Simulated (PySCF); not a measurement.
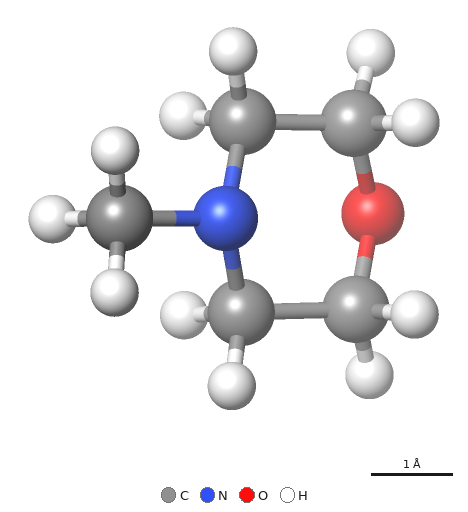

C₅H₁₁NO, before the relaxation. The picture is a ball-and-stick view, seen at a tilt.

The start comes from GFN2-xTB. Its atoms were then displaced at random by about 0.01 Å.

These are results of PySCF 2.14.0, density-fitted response routines, PBE0-D3(BJ)/def2-SVP geometry optimisation, gas phase, not measurements.

```xyz
18

C     2.1450   -0.1794   -0.0590
N     0.7203   -0.0482    0.2830
C    -0.0606   -1.1927   -0.1796
C    -1.4535   -1.0414    0.2977
O    -2.0709    0.1367   -0.1952
C    -1.3256    1.2659    0.2331
C     0.1386    1.1711   -0.2376
H     2.3064   -0.1912   -1.1563
H     2.5295   -1.0527    0.4063
H     2.6551    0.7048    0.3469
H     0.3845   -2.1005    0.2639
H    -0.0203   -1.2735   -1.2664
H    -1.5336   -1.0330    1.3921
H    -2.1190   -1.8603   -0.0671
H    -1.8204    2.1263   -0.1880
H    -1.3363    1.3400    1.3415
H     0.6913    2.0428    0.1361
H     0.1418    1.1975   -1.3369
```

What does the optimiser find from here?

Answer. Over 7 geometry steps the energy falls by 15.5 kJ/mol. H12 moves most after the best rigid fit: 0.056 Å. Largest moves by element: H 0.056 Å, C 0.038 Å, N 0.019 Å, O 0.017 Å. Among the contacts that change: C1–H9 1.062 → 1.101 Å, C3–C4 1.480 → 1.518 Å, C1–N2 1.471 → 1.437 Å, C3–H12 1.091 → 1.116 Å. Among the angles between lasting bonds that change: H8–C1–H9 111.8° → 107.7°, C3–C4–H13 113.0° → 109.0°, O5–C4–H14 103.7° → 107.2°.

The structure at the end:

```xyz
18

C     2.1173   -0.1559   -0.0704
N     0.7240   -0.0441    0.2649
C    -0.0480   -1.1944   -0.1500
C    -1.4913   -1.0418    0.2942
O    -2.0555    0.1441   -0.1979
C    -1.3241    1.2635    0.2250
C     0.1244    1.1792   -0.2206
H     2.3033   -0.1947   -1.1683
H     2.5404   -1.0708    0.3732
H     2.6744    0.7036    0.3340
H     0.3823   -2.1042    0.3005
H    -0.0231   -1.3288   -1.2574
H    -1.5306   -1.0550    1.4029
H    -2.1020   -1.8747   -0.0845
H    -1.8097    2.1515   -0.2059
H    -1.3573    1.3489    1.3306
H     0.6834    2.0423    0.1776
H     0.1646    1.2433   -1.3338
```

The end point in the same view:

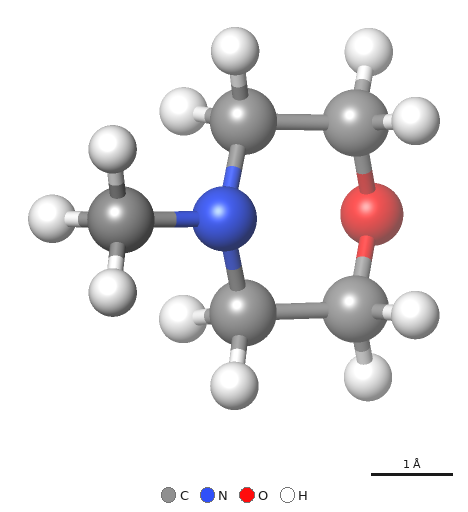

Time and hardware: the PBE0-D3(BJ)/def2-SVP geometry optimisation behind this (18 atoms in its input) needed 73 s (wall time) on one thread of Intel Xeon Platinum 8488C, with a peak memory of 0.65 GiB. The host was shared with other jobs, which can slow a run.
